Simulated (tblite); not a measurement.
**C$_{5}$H$_{10}$AlF: geometry relaxation**

System: C$_{5}$H$_{10}$AlF, SMILES [F][AlH][CH]1CCCC1.
Method: GFN2-xTB geometry optimisation, gas phase (tblite 0.8.0).

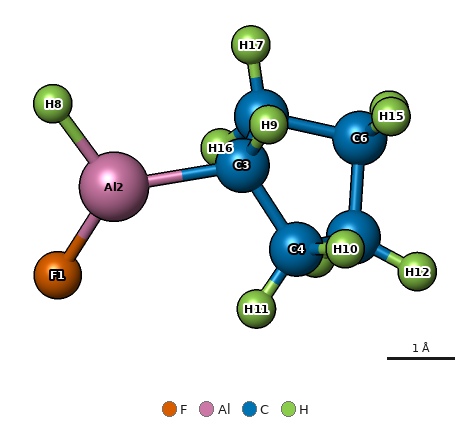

The input geometry (ball-and-stick view, seen at a tilt; atoms are numbered from 1 in the order of the input). Sticks mark near contacts. Bond lengths as drawn: Al–C 1.97 Å, Al–F 1.80 Å, Al–H 1.62 Å, C–C 1.50 to 1.53 Å and C–H 1.08 to 1.13 Å.

## Key numbers

- outcome: converged
- total energy: −590.2725 eV
- hardware: 1 CPU thread, shared host
- wall time: 1.5 s
- peak memory: 0.18 GiB

## Input
```
{"job": {"kind": "relax", "xc": "GFN2-xTB", "basis": "xTB"}, "charge": 0, "multiplicity": 1}
F      3.022800     1.626900    -0.699100
Al     2.462200     0.295100     0.367000
C      0.576300    -0.172000     0.681200
C     -0.366900     1.016400     0.596500
C     -1.422900     0.685600    -0.439700
C     -1.399800    -0.814100    -0.384300
C      0.110700    -1.023600    -0.500100
H      3.555200    -0.856600     0.681100
H      0.392800    -0.757700     1.596300
H     -0.924700     1.016300     1.581600
H      0.142400     1.955700     0.386100
H     -2.399500     1.137500    -0.216600
H     -1.056700     0.975700    -1.443600
H     -1.967500    -1.331500    -1.146600
H     -1.654600    -1.107400     0.666200
H      0.541600    -0.556300    -1.376100
H      0.381400    -2.077900    -0.359900
```

The first line tells a small driver script what to run in tblite; the rest is the geometry in Å.

Command:
```bash
OMP_NUM_THREADS=1 python <driver script> task.json out
```

## Output
```
step      E/eV     max force
  0    -589.50121    2.429
  1    -589.76061    1.638
  2    -589.91167    1.015
  3    -589.96643    0.990
  4    -590.04630    0.581
  5    -590.06709    0.553
  6    -590.10898    0.283
  7    -590.11773    0.289
  8    -590.13276    0.277
  9    -590.14090    0.270
 10    -590.15371    0.297
 11    -590.16498    0.232
 12    -590.17544    0.256
 13    -590.18295    0.237
 14    -590.18878    0.200
 15    -590.19419    0.164
 16    -590.19941    0.172
 17    -590.20379    0.166
 18    -590.20770    0.157
 19    -590.21146    0.137
 20    -590.21491    0.174
 21    -590.21759    0.131
 22    -590.21929    0.102
 23    -590.22050    0.090
 24    -590.22165    0.080
 25    -590.22267    0.069
 26    -590.22348    0.060
 27    -590.22409    0.052
 28    -590.22459    0.043
 29    -590.22500    0.057
 30    -590.22532    0.059
 31    -590.22565    0.053
 32    -590.22611    0.068
 33    -590.22668    0.081
 34    -590.22725    0.061
 35    -590.22774    0.054
 36    -590.22823    0.049
 37    -590.22888    0.064
 38    -590.22972    0.074
 39    -590.23062    0.070
 40    -590.23142    0.062
 41    -590.23225    0.058
 42    -590.23328    0.085
 43    -590.23441    0.088
 44    -590.23541    0.090
 45    -590.23623    0.082
 46    -590.23702    0.068
 47    -590.23780    0.069
 48    -590.23845    0.062
 49    -590.23892    0.048
 50    -590.23929    0.047
 51    -590.23965    0.056
 52    -590.23996    0.050
 53    -590.24019    0.031
 54    -590.24036    0.029
 55    -590.24049    0.026
 56    -590.24058    0.025
 57    -590.24066    0.022
 58    -590.24076    0.025
 59    -590.24093    0.045
 60    -590.24123    0.061
 61    -590.24167    0.059
 62    -590.24221    0.057
 63    -590.24282    0.065
 64    -590.24345    0.064
 65    -590.24419    0.063
 66    -590.24497    0.067
 67    -590.24594    0.086
 68    -590.24710    0.094
 69    -590.24883    0.124
 70    -590.25037    0.111
 71    -590.25140    0.104
 72    -590.25221    0.055
 73    -590.25256    0.044
 74    -590.25291    0.041
 75    -590.25320    0.039
 76    -590.25345    0.034
 77    -590.25365    0.035
 78    -590.25389    0.037
 79    -590.25419    0.041
 80    -590.25449    0.042
 81    -590.25478    0.045
 82    -590.25507    0.042
 83    -590.25544    0.065
 84    -590.25591    0.055
 85    -590.25652    0.060
 86    -590.25715    0.065
 87    -590.25801    0.069
 88    -590.25890    0.087
 89    -590.25972    0.095
 90    -590.26042    0.095
 91    -590.26110    0.049
 92    -590.26152    0.050
 93    -590.26229    0.070
 94    -590.26319    0.073
 95    -590.26409    0.074
 96    -590.26470    0.086
 97    -590.26528    0.069
 98    -590.26603    0.066
 99    -590.26676    0.054
100    -590.26747    0.056
101    -590.26799    0.034
102    -590.26827    0.037
103    -590.26850    0.033
104    -590.26881    0.034
105    -590.26904    0.028
106    -590.26916    0.029
107    -590.26924    0.014
108    -590.26928    0.014
109    -590.26932    0.014
110    -590.26936    0.013
111    -590.26940    0.014
112    -590.26943    0.014
113    -590.26946    0.015
114    -590.26949    0.015
115    -590.26952    0.013
116    -590.26955    0.015
117    -590.26961    0.018
118    -590.26969    0.026
119    -590.26983    0.029
120    -590.27001    0.026
121    -590.27025    0.028
122    -590.27052    0.033
123    -590.27075    0.055
124    -590.26987    0.160
125    -590.27112    0.031
126    -590.27130    0.031
127    -590.27177    0.056
128    -590.27198    0.039
129    -590.27212    0.027
130    -590.27235    0.025
131    -590.27241    0.017
132    -590.27246    0.015
133    -590.27249    0.015
134    -590.27251    0.010
135    -590.27252    0.009
```

## Trajectory as extended XYZ (Å, eV, eV/Å), 6 of the 136 frames kept, from step=0 to step=135
```
17
Properties=species:S:1:pos:R:3:forces:R:3 step=0 energy=-589.50121
F     3.0228    1.6269   -0.6991   -0.7380  -1.6260   1.4730
Al    2.4622    0.2951    0.3670    1.8030   0.7700  -1.4340
C     0.5763   -0.1720    0.6812    0.6060  -0.2790   0.2770
C    -0.3669    1.0164    0.5965   -1.2570   0.4680   1.7990
C    -1.4229    0.6856   -0.4397   -0.2000   0.4570  -0.8100
C    -1.3998   -0.8141   -0.3843    0.4610  -0.4500   0.4770
C     0.1107   -1.0236   -0.5001   -0.1690  -0.8690   0.7410
H     3.5552   -0.8566    0.6811   -0.4210   0.7280  -0.0930
H     0.3928   -0.7577    1.5963    0.0290   0.1540  -0.0410
H    -0.9247    1.0163    1.5816    0.6950   0.8120  -0.7270
H     0.1424    1.9557    0.3861   -0.1140   0.2080   0.2040
H    -2.3995    1.1375   -0.2166    0.3330  -0.0580  -0.1990
H    -1.0567    0.9757   -1.4436   -0.5000   0.1990   0.3590
H    -1.9675   -1.3315   -1.1466   -0.2420  -0.0590   0.0610
H    -1.6546   -1.1074    0.6662   -0.3120  -0.2130  -1.0320
H     0.5416   -0.5563   -1.3761   -0.1650  -0.4880  -0.6190
H     0.3814   -2.0779   -0.3599    0.1920   0.2440  -0.4360
17
Properties=species:S:1:pos:R:3:forces:R:3 step=27 energy=-590.22409
F     3.0909    1.5816   -0.5509   -0.0360   0.0120   0.0110
Al    2.5571    0.2669    0.2903   -0.0130   0.0130   0.0030
C     0.6211   -0.1514    0.6463    0.0410  -0.0140   0.0120
C    -0.3595    1.0555    0.6254    0.0440  -0.0040   0.0140
C    -1.4670    0.6892   -0.3710    0.0100   0.0250  -0.0050
C    -1.4182   -0.8323   -0.4649   -0.0020  -0.0040   0.0140
C     0.0778   -1.1174   -0.4398    0.0170   0.0150   0.0020
H     3.6960   -0.6674    0.6950   -0.0020  -0.0070   0.0280
H     0.4999   -0.6633    1.6112   -0.0100  -0.0360  -0.0110
H    -0.7764    1.2173    1.6208    0.0170   0.0040  -0.0020
H     0.1368    1.9834    0.3252    0.0030   0.0060  -0.0340
H    -2.4390    1.0622   -0.0523   -0.0300  -0.0170  -0.0020
H    -1.2419    1.1121   -1.3501    0.0030   0.0330  -0.0320
H    -1.9008   -1.2116   -1.3643   -0.0240  -0.0040  -0.0200
H    -1.9014   -1.2801    0.4037   -0.0090  -0.0190   0.0480
H     0.5026   -0.8748   -1.4193   -0.0060  -0.0120  -0.0230
H     0.3150   -2.1578   -0.2154   -0.0020   0.0110  -0.0040
17
Properties=species:S:1:pos:R:3:forces:R:3 step=54 energy=-590.24036
F     2.9659    1.6556   -0.4343    0.0140  -0.0170   0.0010
Al    2.5574    0.2752    0.3722   -0.0090   0.0130  -0.0080
C     0.6249   -0.2278    0.6145    0.0030  -0.0080  -0.0060
C    -0.2743    1.0393    0.5572    0.0220  -0.0070   0.0010
C    -1.4677    0.6859   -0.3462    0.0060   0.0160   0.0230
C    -1.4424   -0.8369   -0.4571   -0.0030   0.0220  -0.0040
C     0.0500   -1.1473   -0.4886   -0.0060   0.0100  -0.0100
H     3.7582   -0.5281    0.8658   -0.0020  -0.0110   0.0180
H     0.4372   -0.7390    1.5686   -0.0040   0.0060   0.0040
H    -0.6026    1.3151    1.5603   -0.0030   0.0010  -0.0040
H     0.2681    1.8972    0.1444   -0.0180   0.0080  -0.0120
H    -2.4079    1.0565    0.0593   -0.0210  -0.0060   0.0060
H    -1.3296    1.1237   -1.3359   -0.0020  -0.0080   0.0020
H    -1.9669   -1.1956   -1.3423   -0.0030  -0.0150   0.0090
H    -1.8998   -1.2862    0.4266    0.0120  -0.0090  -0.0090
H     0.4505   -0.8770   -1.4701    0.0040  -0.0040  -0.0080
H     0.2720   -2.1985   -0.3042    0.0100   0.0080  -0.0030
17
Properties=species:S:1:pos:R:3:forces:R:3 step=81 energy=-590.25478
F     3.2066    1.4912   -0.4262   -0.0060  -0.0090  -0.0170
Al    2.5949    0.2487    0.4694   -0.0130   0.0080  -0.0020
C     0.6379   -0.2025    0.5240    0.0010  -0.0180   0.0120
C    -0.2435    1.0705    0.4477    0.0250  -0.0190  -0.0020
C    -1.5519    0.6555   -0.2545    0.0090  -0.0290   0.0180
C    -1.4462   -0.8591   -0.4509    0.0120  -0.0210  -0.0030
C     0.0548   -1.0959   -0.5885    0.0060   0.0050  -0.0080
H     3.6524   -0.4826    1.2978   -0.0040  -0.0040  -0.0070
H     0.4224   -0.7165    1.4728   -0.0310   0.0090   0.0240
H    -0.4241    1.4698    1.4469   -0.0050   0.0170  -0.0110
H     0.2548    1.8523   -0.1350    0.0140   0.0120   0.0050
H    -2.4270    0.9253    0.3353   -0.0140  -0.0040  -0.0140
H    -1.6313    1.1501   -1.2234   -0.0140  -0.0140   0.0190
H    -2.0082   -1.2127   -1.3148   -0.0060   0.0420  -0.0150
H    -1.8174   -1.3814    0.4330   -0.0020   0.0070   0.0080
H     0.3882   -0.7560   -1.5724    0.0130  -0.0010  -0.0130
H     0.3305   -2.1446   -0.4711    0.0140   0.0190   0.0030
17
Properties=species:S:1:pos:R:3:forces:R:3 step=108 energy=-590.26928
F     3.2287    1.1793   -0.6194    0.0000   0.0000  -0.0120
Al    2.5786    0.1949    0.5328   -0.0020  -0.0020  -0.0040
C     0.6058   -0.1645    0.5920   -0.0040   0.0020   0.0020
C    -0.2244    1.1122    0.3574    0.0000  -0.0030   0.0010
C    -1.6091    0.6168   -0.0919    0.0030  -0.0010   0.0020
C    -1.4071   -0.8357   -0.5610    0.0010   0.0000  -0.0070
C     0.1072   -1.0575   -0.5602   -0.0020   0.0010   0.0000
H     3.6113   -0.3920    1.4936    0.0020   0.0050   0.0130
H     0.2769   -0.6231    1.5348    0.0100  -0.0080  -0.0010
H    -0.2767    1.7389    1.2487   -0.0070   0.0050   0.0060
H     0.2329    1.7032   -0.4434    0.0040   0.0050  -0.0010
H    -2.3150    0.6530    0.7381    0.0030   0.0000  -0.0010
H    -2.0069    1.2421   -0.8909    0.0050  -0.0090   0.0010
H    -1.8399   -1.0117   -1.5450   -0.0110   0.0040  -0.0050
H    -1.8779   -1.5262    0.1401   -0.0010   0.0000   0.0000
H     0.5326   -0.7113   -1.5079    0.0030   0.0010   0.0040
H     0.3759   -2.1063   -0.4276   -0.0050   0.0000   0.0010
17
Properties=species:S:1:pos:R:3:forces:R:3 step=135 energy=-590.27252
F     3.2390    0.9039   -0.8001   -0.0020  -0.0050   0.0070
Al    2.5749    0.1889    0.5299    0.0020   0.0010  -0.0010
C     0.6016   -0.1658    0.6077    0.0020   0.0010   0.0000
C    -0.2261    1.1112    0.3660    0.0010  -0.0020  -0.0010
C    -1.6167    0.6029   -0.0360   -0.0010  -0.0020  -0.0020
C    -1.3975   -0.8061   -0.6179   -0.0030   0.0020  -0.0010
C     0.1146   -1.0537   -0.5535   -0.0010   0.0010   0.0020
H     3.5852   -0.1467    1.6274   -0.0040   0.0030  -0.0060
H     0.2679   -0.6197    1.5505    0.0020  -0.0010  -0.0010
H    -0.2591    1.7602    1.2422    0.0020   0.0000   0.0010
H     0.2125    1.6791   -0.4618    0.0020   0.0010   0.0000
H    -2.2633    0.5523    0.8405   -0.0010   0.0030   0.0010
H    -2.0877    1.2688   -0.7582   -0.0030  -0.0020   0.0000
H    -1.7700   -0.8842   -1.6386   -0.0010  -0.0010  -0.0020
H    -1.9221   -1.5481   -0.0149    0.0050  -0.0010  -0.0020
H     0.5833   -0.7240   -1.4871   -0.0020   0.0020   0.0000
H     0.3565   -2.1071   -0.4059    0.0010   0.0000   0.0030
```

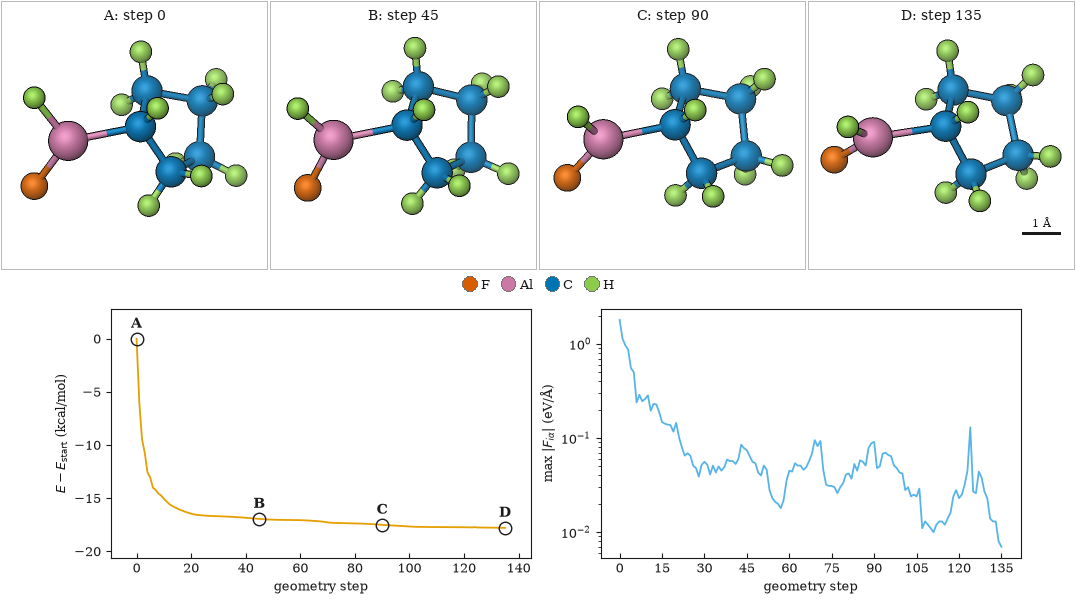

Frames of the relaxation (ball-and-stick view, seen at a tilt) above the curves, on which the letters mark them (steps are counted from 0).

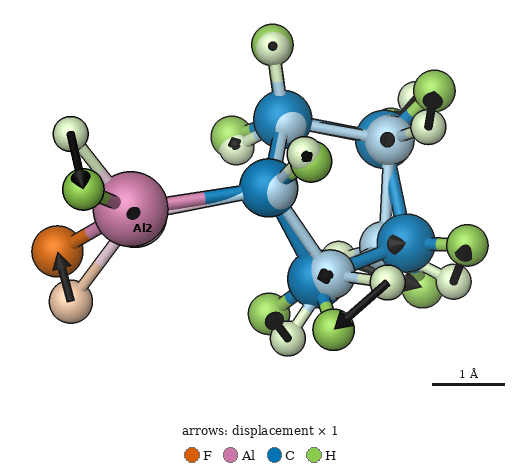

Start (faint) and end (solid) with the displacements as black arrows, at true length (ball-and-stick view, seen at a tilt). The two geometries are laid on each other by the best rigid fit. The largest move after the best rigid fit is that of H13, 1.30 Å. By element the largest moves are H 1.30 Å, F 0.73 Å, C 0.47 Å, Al 0.22 Å. Distances before and after: F1–Al2 1.796 → 1.650 Å, Al2–H8 1.619 → 1.529 Å, C4–H10 1.132 → 1.091 Å, C5–C6 1.501 → 1.540 Å. Among the angles that change: C3–Al2–H8 116.6° → 125.7°, C5–C4–H10 104.6° → 112.3°, C3–C4–H10 104.9° → 112.5°. The energy falls by 17.8 kcal/mol in 135 geometry steps. The largest force component goes from 1.8 to 0.007 eV/Å. (Atoms are counted from 1 in the order of the input.)

Hardware used: one thread of Arm Neoverse N1. The machine was shared with other jobs.
